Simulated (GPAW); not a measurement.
# B chain with a C atom on top of one atom: one junction, four ways to compute it

The conductance of a B chain with a C atom on top of one atom at zero bias, for electrons of each energy, on one geometry (GPAW), by PBE and DZP basis; PBE and SZP basis; PBE and SZ basis; LDA and DZP basis. SZ, SZP and DZP are atomic-orbital bases of growing size. The atoms stand where they were built, without relaxation. Both spins are treated alike.

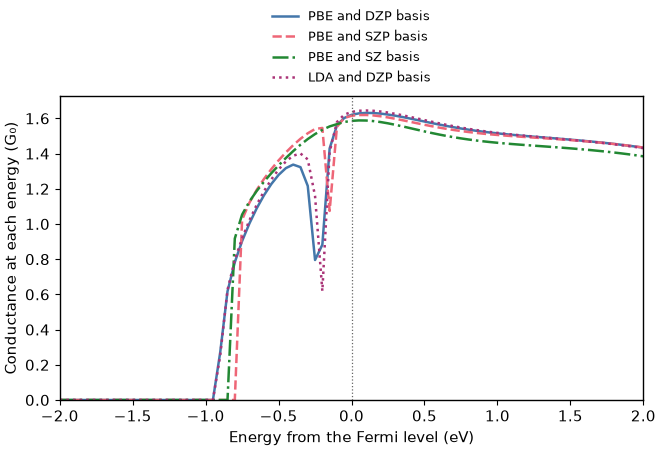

| run | conductance at the Fermi level (G₀ = 2e²/h) |
| --- | --- |
| PBE and DZP basis | 1.62 |
| PBE and SZP basis | 1.61 |
| PBE and SZ basis | 1.59 |
| LDA and DZP basis | 1.64 |

At the Fermi level the conductances lie within 4 % of each other. The largest difference from the first one anywhere in the window is 0.78 G₀. Peaks and dips narrower than the step between energies can be missed or misdrawn.

Measured cost of this study's runs, whether or not they are used above (GPAW, transmission, B13C, 14 atoms, k-mesh 1×1×4, transverse mesh 1×1), all on 1 thread of Arm Neoverse V2, shared host:

| level | basis | wall time |
| --- | --- | --- |
| PBE, LCAO | dzp | 30 s |
| PBE, LCAO | szp(dzp) | 25 s |
| PBE, LCAO | sz(dzp) | 15 s |
| LDA, LCAO | dzp | 25 s |
